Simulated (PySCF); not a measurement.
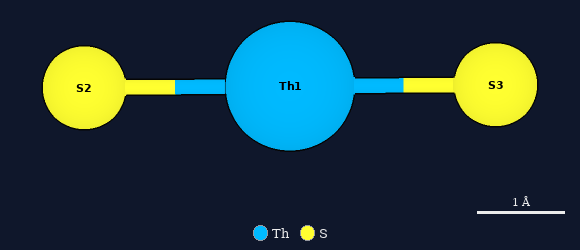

Starting structure of ThS2. Style: ball-and-stick. Shown face on.

Level of theory: RKS PBE, Th Stuttgart RSC 1997 with ECP60, S def2-SVP; non-relativistic Hamiltonian with scalar-relativistic core potentials; density fitting in PySCF.

Input file:
```
mol = gto.M(atom='''
Th     0.00000     0.00000     0.00000
S      0.00000     0.00000     2.37880
S      0.00000     0.00000    -2.37880''',
    basis={'Th': 'Stuttgart RSC 1997', 'S': 'def2-SVP'},
    ecp={'Th': 'Stuttgart RSC 1997'},
    charge=0, spin=0)
mf = dft.RKS(mol, xc='PBE')
mf.grids.atom_grid = (50, 194)  # f atoms: at least (60, 302), unpruned
mf = mf.density_fit()  # Th AutoAux, S def2-universal-JKFIT
mf.conv_tol = 1e-08; mf.max_cycle = 55
mf.kernel(dm0)
# quasi-Newton relaxation in Cartesian coordinates to a largest gradient under 0.00045 Eh/bohr, steps kept in the point group
```

Run as
```bash
OMP_NUM_THREADS=2 python run.py
```

> Predict the outcome.

The largest moves after the best rigid fit, 0.076 Å, are those of S2 and S3. Th stays in place. Among the contacts that change: Th1–S2 2.379 → 2.455 Å. The energy falls by 12.4 kJ/mol in 3 geometry steps. Largest force component: 1.8 eV/Å at the start, 0.0013 eV/Å at the end.

Final geometry:

```xyz
3

Th    0.0000    0.0000    0.0000
S     0.0000    0.0000    2.4550
S     0.0000    0.0000   -2.4550
```

The end point in the same view:

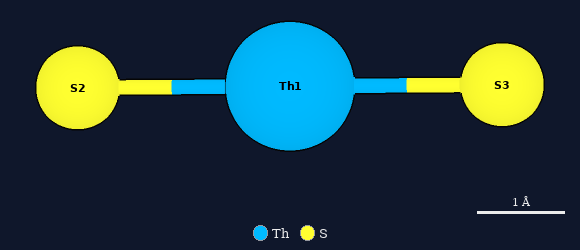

The PySCF run behind this (3 atoms in its input) took 34 s on 2 threads of Intel Xeon Platinum 8259CL (Skylake/Cascade Lake). The host was shared, so the time is rough.
